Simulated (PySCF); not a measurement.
## BSi2H6F: geometry relaxation

System: BSi2H6F.
Method: PBE0-D3(BJ)/def2-SVPD geometry optimisation, gas phase (PySCF 2.14.0).

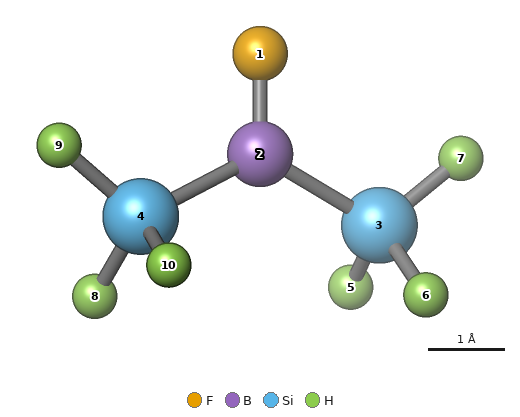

The input geometry (ball-and-stick view, seen at a tilt; atoms are numbered from 1 in the order of the input). Bond lengths as drawn: B–F 1.33 Å, B–Si 1.99 Å and H–Si 1.47 Å.

**Input file**
```
{"job": {"xc": "PBE0", "basis": "def2-SVPD", "d3": "d3bj", "grid": 2, "kind": "geom"}, "charge": 0, "multiplicity": 1}
F     -0.126457     1.960133    -0.644019
B     -0.044688     0.699538    -0.229206
Si     1.788696    -0.020387     0.061806
Si    -1.769568    -0.261471     0.031005
H      2.100270    -1.092330    -0.895740
H      1.940840    -0.609680     1.399970
H      2.864971     0.968948    -0.073879
H     -1.798118    -1.547763    -0.680158
H     -2.953694     0.481246    -0.418153
H     -2.002251    -0.578233     1.448373
```

The first line tells a small driver script what to run in PySCF; the rest is the geometry in Å.

Machine: 1 CPU thread, shared host.

Run as:
```bash
OMP_NUM_THREADS=1 python <driver script> task.json out
```

**What the program printed**
```
step   0  E = -706.64438762  max force = 0.010691
step   1  E = -706.64865878  max force = 0.002619
step   2  E = -706.64875263  max force = 0.001034
step   3  E = -706.64878912  max force = 0.000818
step   4  E = -706.64880150  max force = 0.000691
step   5  E = -706.64881108  max force = 0.000238
optimisation converged
```

**Trajectory as extended XYZ (Å, eV, eV/Å), 6 frames, from step=0 to step=5**
```
10
Properties=species:S:1:pos:R:3:forces:R:3 step=0 energy=-19228.77321
F    -0.1265    1.9601   -0.6440   -0.0268   0.3828  -0.1260
B    -0.0447    0.6995   -0.2292   -0.0242   0.4165  -0.1363
Si    1.7887   -0.0204    0.0618    0.5435  -0.1993   0.1124
Si   -1.7696   -0.2615    0.0310   -0.5138  -0.2900   0.0481
H     2.1003   -1.0923   -0.8957   -0.0440  -0.4130  -0.3789
H     1.9408   -0.6097    1.4000   -0.0969  -0.2360   0.4993
H     2.8650    0.9689   -0.0739    0.2659   0.4888  -0.0866
H    -1.7981   -1.5478   -0.6802    0.1467  -0.4697  -0.2688
H    -2.9537    0.4813   -0.4182   -0.3268   0.4058  -0.2129
H    -2.0023   -0.5782    1.4484    0.0765  -0.0858   0.5498
10
Properties=species:S:1:pos:R:3:forces:R:3 step=1 energy=-19228.88943
F    -0.1281    1.9965   -0.6640    0.0028   0.0012  -0.0002
B    -0.0493    0.7311   -0.2471   -0.0029  -0.0386   0.0115
Si    1.8213   -0.0498    0.0702   -0.1347   0.0169  -0.0194
Si   -1.8080   -0.2898    0.0288    0.1345   0.0442   0.0009
H     2.0511   -1.1481   -0.9245    0.0206   0.0291   0.0250
H     1.8849   -0.6594    1.4372    0.0213   0.0142  -0.0269
H     2.8867    0.9890   -0.0731    0.0293  -0.0468   0.0141
H    -1.7468   -1.5983   -0.6983   -0.0255   0.0235   0.0159
H    -2.9873    0.4985   -0.4430   -0.0226  -0.0474   0.0173
H    -1.9561   -0.5908    1.4904   -0.0228   0.0039  -0.0383
10
Properties=species:S:1:pos:R:3:forces:R:3 step=2 energy=-19228.89199
F    -0.1322    2.0048   -0.6671    0.0232  -0.0047   0.0018
B    -0.0488    0.7397   -0.2501   -0.0256   0.0076  -0.0039
Si    1.8135   -0.0486    0.0692   -0.0493   0.0214  -0.0103
Si   -1.7996   -0.2854    0.0279    0.0532   0.0130  -0.0011
H     2.0440   -1.1461   -0.9233    0.0060   0.0005  -0.0033
H     1.8741   -0.6610    1.4333    0.0026   0.0004   0.0039
H     2.8954    0.9730   -0.0664    0.0216  -0.0168   0.0070
H    -1.7371   -1.5943   -0.6948   -0.0068  -0.0047  -0.0017
H    -2.9920    0.4844   -0.4393   -0.0163  -0.0165   0.0043
H    -1.9490   -0.5875    1.4871   -0.0088  -0.0001   0.0033
10
Properties=species:S:1:pos:R:3:forces:R:3 step=3 energy=-19228.89298
F    -0.1291    2.0152   -0.6712    0.0093  -0.0092   0.0028
B    -0.0490    0.7502   -0.2542   -0.0181   0.0421  -0.0144
Si    1.8059   -0.0465    0.0678    0.0199  -0.0082   0.0052
Si   -1.7926   -0.2814    0.0273   -0.0126  -0.0162   0.0034
H     2.0333   -1.1440   -0.9252   -0.0044  -0.0064  -0.0083
H     1.8573   -0.6635    1.4301   -0.0067  -0.0045   0.0078
H     2.9069    0.9562   -0.0576    0.0000   0.0016   0.0009
H    -1.7248   -1.5928   -0.6907    0.0082  -0.0040  -0.0035
H    -2.9990    0.4686   -0.4365   -0.0016   0.0023  -0.0025
H    -1.9406   -0.5830    1.4867    0.0059   0.0027   0.0086
10
Properties=species:S:1:pos:R:3:forces:R:3 step=4 energy=-19228.89332
F    -0.1295    2.0234   -0.6745    0.0142  -0.0118   0.0037
B    -0.0490    0.7587   -0.2573   -0.0189   0.0355  -0.0121
Si    1.8016   -0.0471    0.0675    0.0273  -0.0097   0.0052
Si   -1.7883   -0.2791    0.0270   -0.0226  -0.0202   0.0049
H     2.0240   -1.1443   -0.9275   -0.0068  -0.0021  -0.0037
H     1.8437   -0.6681    1.4288   -0.0080  -0.0024   0.0016
H     2.9121    0.9457   -0.0512   -0.0035   0.0045  -0.0001
H    -1.7124   -1.5920   -0.6879    0.0081  -0.0013  -0.0010
H    -3.0020    0.4598   -0.4362    0.0033   0.0047  -0.0029
H    -1.9319   -0.5782    1.4876    0.0068   0.0029   0.0044
10
Properties=species:S:1:pos:R:3:forces:R:3 step=5 energy=-19228.89358
F    -0.1253    2.0328   -0.6784    0.0021  -0.0044   0.0012
B    -0.0492    0.7686   -0.2610   -0.0034   0.0117  -0.0037
Si    1.7966   -0.0487    0.0674    0.0122  -0.0095   0.0034
Si   -1.7843   -0.2764    0.0268   -0.0120  -0.0069   0.0023
H     2.0114   -1.1439   -0.9318   -0.0023   0.0003   0.0000
H     1.8248   -0.6760    1.4264   -0.0021  -0.0020  -0.0017
H     2.9171    0.9341   -0.0421   -0.0048   0.0043  -0.0003
H    -1.6964   -1.5917   -0.6826    0.0038   0.0011   0.0012
H    -3.0049    0.4501   -0.4377    0.0033   0.0031  -0.0022
H    -1.9214   -0.5700    1.4895    0.0032   0.0023  -0.0003
```

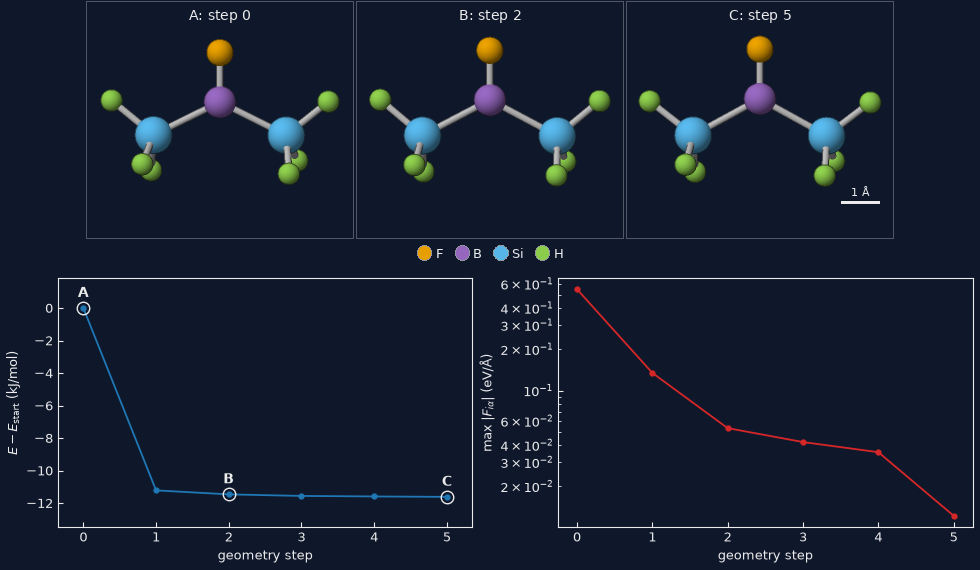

Frames of the relaxation (ball-and-stick view, seen on its broad side) above the curves, on which the letters mark them (steps are counted from 0).

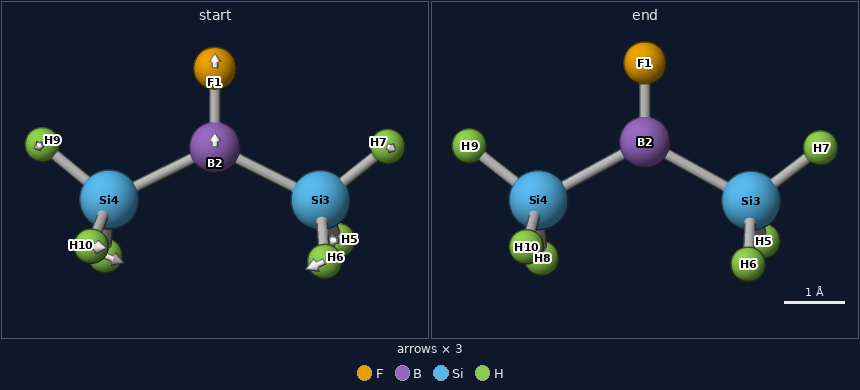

Before (left) and after (right) the relaxation, at one scale (ball-and-stick view, seen on its broad side). The white arrows give the displacements, magnified 3 times. After 5 geometry steps the energy has fallen by 11.6 kJ/mol. The largest force component goes from 0.55 to 0.012 eV/Å. The largest moves after the best rigid fit, 0.12 Å, are those of H6 and H8. Largest moves by element: H 0.12 Å, F 0.09 Å, B 0.09 Å, Si 0.01 Å. Among the contacts that change: B2–Si3 1.991 → 2.045 Å, Si3–H5 1.471 → 1.498 Å, Si3–H7 1.468 → 1.494 Å. Among the angles that change: Si3–B2–Si4 127.2° → 122.6°, B2–Si4–H10 111.5° → 108.4°, B2–Si3–H5 111.3° → 108.3°. (Atoms are counted from 1 in the order of the input.)

**Summary**

- outcome: converged
- total energy: −706.648811 hartree
- dipole moment: 0.38 D
- point group: C2
- wall time: 74 s
- peak memory: 0.6 GiB

Hardware: one thread of Arm Neoverse N1. The machine was shared with other jobs.
